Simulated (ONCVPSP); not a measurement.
**Run report: Ni, pseudopotential generation**

Nickel (Ni, Z = 28), core [Ar], reference valence 3d8 4s1 (an ion of charge +1), valence charge 10. Computed at this level: ONCV potential, PBE, scalar-relativistic, made with ONCVPSP 4.0.1.

The program's output (extracts):
```
ONCVPSP  (Optimized Norm-Conservinng Vanderbilt PSeudopotential)
scalar-relativistic version 4.0.1

#   n    l    f        energy (Ha)
    1    0    2.00    -3.0212971E+02
    2    0    2.00    -3.6411059E+01
    2    1    6.00    -3.1371530E+01
    3    0    2.00    -4.4161002E+00
    3    1    6.00    -2.9587233E+00
    3    2    8.00    -6.5871516E-01
    4    0    1.00    -4.8450941E-01

Reference configufation results
  iterations    27
  all-electron total energy (Ha)   -1.52019455D+03

Begin loop to  construct optimized pseudo wave functions
and semi-local pseudopoentials for all angular momenta

   Wellstate for l =  0  n =  5
     eigenvalue =   0.1155
     asymptotic potential =   0.6155
     half-point radius =  5.5385

Calculating optimized projector #   1

 for l=   0

    Fraction of norm inside rc  0.258458
    Optimizing pswf for qcut=   2.91 a_B^-1,  ecut=   4.23 Ha
    Residual kinetic energy error=  4.28D-03 Ha

    Energy error per electron        Cutoff
         Ha          eV             Ha
         0.01000     0.27211        3.44
         0.00100     0.02721        8.98
         0.00010     0.00272       24.93
         0.00001     0.00027       31.29

Calculating optimized projector #   2

 for l=   0

    Fraction of norm inside rc  0.126061
    Optimizing pswf for qcut=   2.91 a_B^-1,  ecut=   4.23 Ha
    Residual kinetic energy error=  4.90D-03 Ha

    Energy error per electron        Cutoff
         Ha          eV             Ha
         0.01000     0.27211        3.53
         0.00100     0.02721       11.03
         0.00010     0.00272       41.70
         0.00001     0.00027       49.67

   Wellstate for l =  1  n =  5
     eigenvalue =   0.0400
     asymptotic potential =   0.5400
     half-point radius =  9.4510

   Wellstate for l =  1  n =  6
     eigenvalue =   3.1400
     asymptotic potential =   3.6400
     half-point radius =  3.2659

   Wellstate for l =  1  n =  7
     eigenvalue =   6.2400
     asymptotic potential =   6.7400
     half-point radius =  3.1197

Calculating optimized projector #   1

 for l=   1

    Fraction of norm inside rc  0.051905
    Optimizing pswf for qcut=   4.69 a_B^-1,  ecut=  11.01 Ha
    Residual kinetic energy error=  5.79D-04 Ha

    Energy error per electron        Cutoff
         Ha          eV             Ha
         0.01000     0.27211        1.31
         0.00100     0.02721        5.40
         0.00010     0.00272       40.82
         0.00001     0.00027       50.06

Calculating optimized projector #   2

 for l=   1

    Fraction of norm inside rc  0.110374
    Optimizing pswf for qcut=   4.69 a_B^-1,  ecut=  11.01 Ha
    Residual kinetic energy error=  8.82D-02 Ha

    Energy error per electron        Cutoff
         Ha          eV             Ha
         0.01000     0.27211       19.33
         0.00100     0.02721       58.54
         0.00010     0.00272       69.01
         0.00001     0.00027       93.16

Calculating optimized projector #   3

 for l=   1

    Fraction of norm inside rc  0.076559
    Optimizing pswf for qcut=   4.69 a_B^-1,  ecut=  11.01 Ha
    Residual kinetic energy error=  5.29D-01 Ha

    Energy error per electron        Cutoff
         Ha          eV             Ha
         0.01000     0.27211       21.62
         0.00100     0.02721       52.39
         0.00010     0.00272       84.70
         0.00001     0.00027      110.43

Calculating optimized projector #   1

 for l=   2

    Fraction of norm inside rc  0.642752
    Optimizing pswf for qcut=  11.91 a_B^-1,  ecut=  70.97 Ha
    Residual kinetic energy error=  8.53D-04 Ha

    Energy error per electron        Cutoff
         Ha          eV             Ha
         0.01000     0.27211       59.01
         0.00100     0.02721       70.26
         0.00010     0.00272      198.00
         0.00001     0.00027      244.56

Construct Vanderbilt / Kleinmman-Bylander projectors

B matrix Hermiticity error, ll=   0
   1   2    2.0928E-05

  Orthonormal projector coefficients  1.0066E+01  2.6489E+00

B matrix Hermiticity error, ll=   1
   1   2    8.5283E-05
   1   3   -1.3583E-04
   2   3    1.6124E-04

  Orthonormal projector coefficients -1.0753E+01 -2.9151E+00  2.7760E+00

Model core correction analysis
  based on d2Exc/dn_idn_j

d2excae - all-electron derivatives

   -2.718470D-02   -8.575417D-03
   -8.573042D-03   -4.275356D-02

d2excps - pseudofunction derivatives with no core correction

   -4.704720D-02   -9.559057D-03
   -9.554562D-03   -4.580762D-02

rms 2nd derivative error    1.007195E-02

rmatch, rhocmatch    1.0387    4.9296

Teter function model core charge with specified parameters

d2excps - pseudofunction derivatives with core correction

   -3.269729D-02   -7.969232D-03
   -7.967607D-03   -4.135677D-02

rms 2nd derivative error    2.875484E-03

Pseudoatom total energy  -38.128182

Diagnostic tests using Vanderbilt-Kleinman-Bylander pseudopotentials
  1 or more projectors used as specified by nproj input data

   l    rcore       rmatch      e in        delta e   norm test  slope test

   0   1.9006610   1.9583692  -0.4845094  -0.0000007   1.0000188   1.0000070
   0   1.9006610   1.9583692   0.1154906   0.0000020   1.0001671   1.0001671

   1   1.7584536   1.8118441   0.0400000   0.0000071   1.0001269   1.0001269
run_diag: lschvkbbe ERROR   2   2   1  60  3.14000001E+00  2.77600001E+00
   1   1.7584536   1.8118441   3.1400000  -0.3640000   0.1757591   0.5113027
run_diag: lschvkbbe ERROR   3   3   1  60  6.24000002E+00  5.56600002E+00
   1   1.7584536   1.8118441   6.2400000  -0.6740000   0.7973550   0.4773986

   2   1.0512465   1.0831647  -0.6587152  -0.0000017   1.0000012   1.0000118

 Testing for bound ghosts
   n   l    E NL Schr. Eq   E Basis Diag.   E Cutoff

   1   0       -0.484510       -0.476668     51.51

       1                       -3.267963     96.95  WARNING - GHOST(-)
   2   1       -0.278662       -0.230443     96.95

   3   2       -0.658717       -0.645456    233.35

 Testing for highly-localized positive-energy ghosts
       l    <radius>/rc     E Basis Diag.   E Cutoff

       0        0.258424        0.394004     51.51  WARNING - GHOST(+)

Test configuration 0

   n   l     f        eae           eps        diff
   1   0  2.0000 -302.12970706
   2   0  2.0000  -36.41105929
   2   1  6.0000  -31.37153017
   3   0  2.0000   -4.41610021
   3   1  6.0000   -2.95872329
   3   2  8.0000   -0.65871516   -0.65871690   -1.74D-06
   4   0  1.0000   -0.48450941   -0.48451014   -7.30D-07

    Total energies and differences
      AE_ref= -1.52019455D+03  AE_tst= -1.52019455D+03  dif=  0.00D+00
      PS_ref= -3.81281822D+01  PS_tst= -3.81281822D+01  dif= -6.39D-14
      PSP excitation error=  6.39D-14

Test configuration 1

   n   l     f        eae           eps        diff
   1   0  2.0000 -301.79302479
   2   0  2.0000  -36.08165790
   2   1  6.0000  -31.04152425
   3   0  2.0000   -4.08135507
   3   1  6.0000   -2.62346029
   3   2  8.0000   -0.32611809   -0.32803597   -1.92D-03
   4   0  2.0000   -0.20737762   -0.20668525    6.92D-04

    Total energies and differences
      AE_ref= -1.52019455D+03  AE_tst= -1.52053716D+03  dif= -3.43D-01
      PS_ref= -3.81281822D+01  PS_tst= -3.84703540D+01  dif= -3.42D-01
      PSP excitation error= -4.39D-04

Test configuration 2

   n   l     f        eae           eps        diff
   1   0  2.0000 -302.52322818
   2   0  2.0000  -36.79354193
   2   1  6.0000  -31.75492161
   3   0  2.0000   -4.80484065
   3   1  6.0000   -3.34774717
   3   2  8.0000   -1.04241554   -1.04158223    8.33D-04

    Total energies and differences
      AE_ref= -1.52019455D+03  AE_tst= -1.51955692D+03  dif=  6.38D-01
      PS_ref= -3.81281822D+01  PS_tst= -3.74890900D+01  dif=  6.39D-01
      PSP excitation error= -1.46D-03

Test configuration 3

   n   l     f        eae           eps        diff
   1   0  2.0000 -303.27509033
   2   0  2.0000  -37.56643301
   2   1  6.0000  -32.52586860
   3   0  2.0000   -5.53382286
   3   1  6.0000   -4.06840434
   3   2  7.0000   -1.72953876   -1.74827481   -1.87D-02

    Total energies and differences
      AE_ref= -1.52019455D+03  AE_tst= -1.51818005D+03  dif=  2.01D+00
      PS_ref= -3.81281822D+01  PS_tst= -3.61045417D+01  dif=  2.02D+00
      PSP excitation error= -9.14D-03

Test configuration 4

   n   l     f        eae           eps        diff
   1   0  2.0000 -302.10576411
   2   0  2.0000  -36.42177835
   2   1  6.0000  -31.37902253
   3   0  2.0000   -4.38657161
   3   1  6.0000   -2.92183820
   3   2  7.0000   -0.59568835   -0.61681934   -2.11D-02
   4   0  2.0000   -0.29677667   -0.29523270    1.54D-03
   4   1  1.0000   -0.09620227   -0.09546173    7.41D-04

    Total energies and differences
      AE_ref= -1.52019455D+03  AE_tst= -1.52014964D+03  dif=  4.49D-02
      PS_ref= -3.81281822D+01  PS_tst= -3.80722826D+01  dif=  5.59D-02
      PSP excitation error= -1.10D-02
```

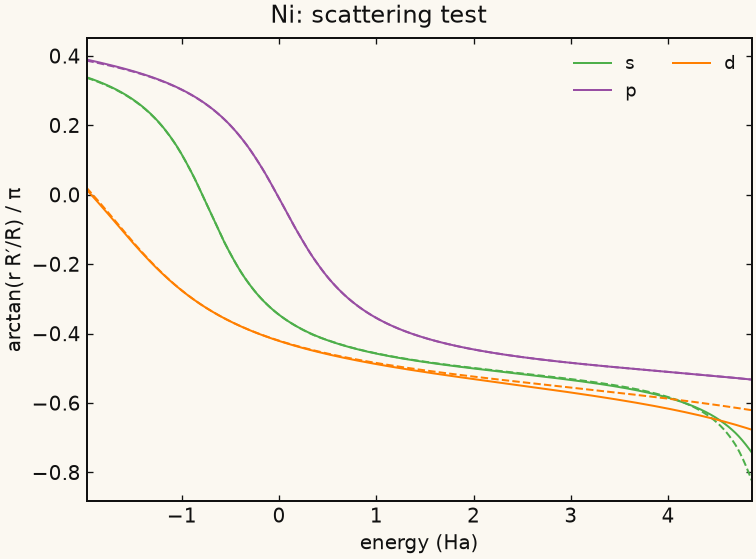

**Figure 1.** Unwrapped phase arctan(r R′/R) in units of π against energy, all-electron (solid) and pseudo (dashed); the pseudo phase is matched to the all-electron one at the reference energy. Here R(r) is the radial function. Not drawn: f: not judged.

- Poles, where the radial function vanishes at the test radius: s: all-electron at 2.0 Ha, pseudo at 2.0 Ha; p: all-electron at 3.6 Ha, pseudo at 3.6 Ha; d: all-electron at 1.2 Ha, pseudo at 1.3 Ha.
- Ghost states: the plot shows none: the two phases stay within 0.26 rad of each other in all channels drawn. The separate test gives: GHOST(-) flagged for p at -88.9 eV; GHOST(+) flagged for s at 10.7 eV. The bound ghosts lie below the range of the plot.
- Range over which the phases agree within 0.05 rad: s: up to about 4.5 Ha; p: over the whole range drawn; d: up to about 3.1 Ha.

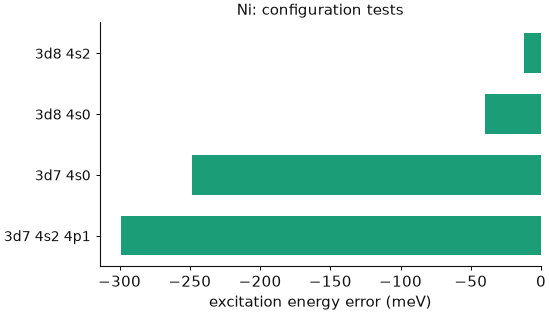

**Figure 2.** Errors, all-electron minus pseudo, of the energies of valence configurations relative to the unpolarised reference 3d8 4s1.

- Worst configuration: 3d7 4s2 4p1 (neutral): the error is -299 meV on an all-electron energy of +1.22 eV relative to the reference, or 24 %.
- Configurations within 10 meV and within 50 meV: 0 and 2 of 4. The potential isn't sound: its ghost test gives GHOST(-) flagged for p at -88.9 eV; GHOST(+) flagged for s at 10.7 eV.

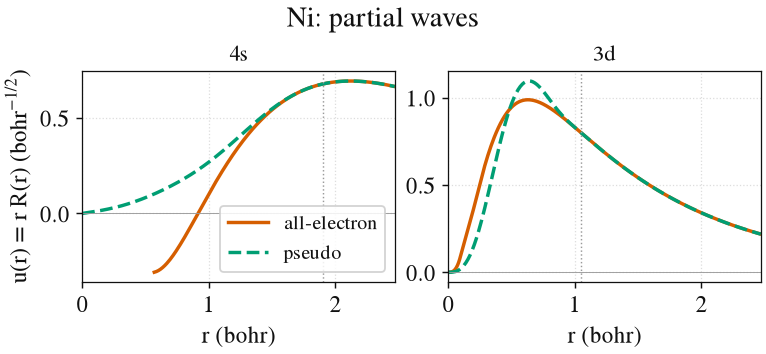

**Figure 3.** All-electron valence functions (solid) with their pseudo partners (dashed). Dotted lines mark the matching radii. The innermost oscillations of some all-electron curves aren't drawn. Pseudo-waves: 4s has no node; 3d has no node.

The input:
```
# ATOM AND REFERENCE CONFIGURATION
# atsym  z   nc   nv     iexc    psfile
  Ni 28.00    5    2        4      upf
#
#   n    l    f
    1    0    2.00
    2    0    2.00
    2    1    6.00
    3    0    2.00
    3    1    6.00
    3    2    8.00
    4    0    1.00
#
# PSEUDOPOTENTIAL AND OPTIMIZATION
# lmax
    2
#
#   l,   rc,      ep,       ncon, nbas, qcut
    0    1.90    0.00    4    7    2.90
    1    1.75    0.04    4    7    4.70
    2    1.05    0.00    4    8   11.90
#
# LOCAL POTENTIAL
# lloc, lpopt,  rc(5),   dvloc0
    4    4    0.85    6.00
#
# VANDERBILT-KLEINMAN-BYLANDER PROJECTORs
# l, nproj, debl
    0    2    0.60
    1    3    3.10
    2    1    2.80
#
# MODEL CORE CHARGE
# icmod, fcfact, rcfact
    3    5.25    1.45
#
# LOG DERIVATIVE ANALYSIS
# epsh1, epsh2, depsh
   -2.00    5.00    0.02
#
# OUTPUT GRID
# rlmax, drl
    6.00    0.01
#
# TEST CONFIGURATIONS
# ncnf
    4
# nvcnf
#   n    l    f
    2
    3    2    8.00
    4    0    2.00
#
    2
    3    2    8.00
    4    0    0.00
#
    2
    3    2    7.00
    4    0    0.00
#
    3
    3    2    7.00
    4    0    2.00
    4    1    1.00
#
```

Run as:
```bash
oncvpsp.x < Ni.dat > Ni.out
```

Summary:

- outcome: generated, with a ghost state
- cutoffs needed: 70 Ha and 198 Ha (the cutoffs at which the residual kinetic energy of the hardest occupied pseudo-wave falls to 1 and 0.1 mHa per electron)
- ghost test: GHOST(-) flagged for p at -88.9 eV; GHOST(+) flagged for s at 10.7 eV
- largest excitation error: -299 meV (all-electron minus pseudo) for 3d7 4s2 4p1, out of 4 test configurations
- rms error of d²Exc/dni dnj: 10.07 mHa without and 2.88 mHa with the model core
- range over which the phases arctan(r R′/R) at the test radius agree within 0.05 rad (a looser test near the poles than one of phase shifts): s: up to about 4.5 Ha; p: over the whole range computed; d: up to about 3.1 Ha; f: not judged, local potential alone
- hardware: 1 CPU thread, shared host
- wall time: 4.1 s

Remarks:

The potential has a bound ghost state, so it can't be used as it stands.
